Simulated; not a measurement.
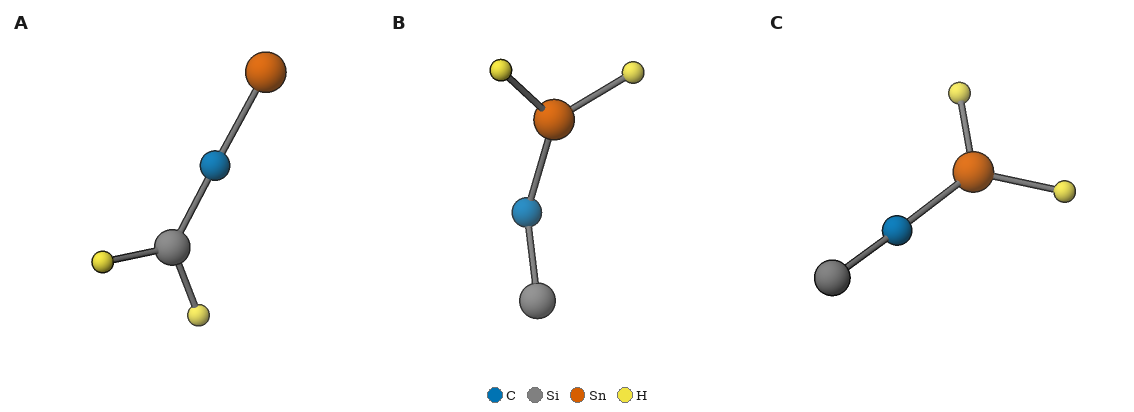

3 stationary structures of one formula. Geometries: PBE0-D4/def2-TZVP. Electronic energies: RHF-CCSD(T) (frozen core)/def2-TZVPP, without zero-point energy. No frequency run is at hand to confirm each as a minimum.

### Rank them by energy, lowest first.

A is lowest; B lies 26.4 kcal/mol above it (Cs), C lies 26.9 kcal/mol above it.

Cost: 3 timed runs behind this (CCSD(T)/def2-TZVPP; inputs of 5 atoms) took 26 to 29 s of wall time each, on 2 threads of Arm Neoverse V2. The hosts were shared with other jobs. The program was a development build.
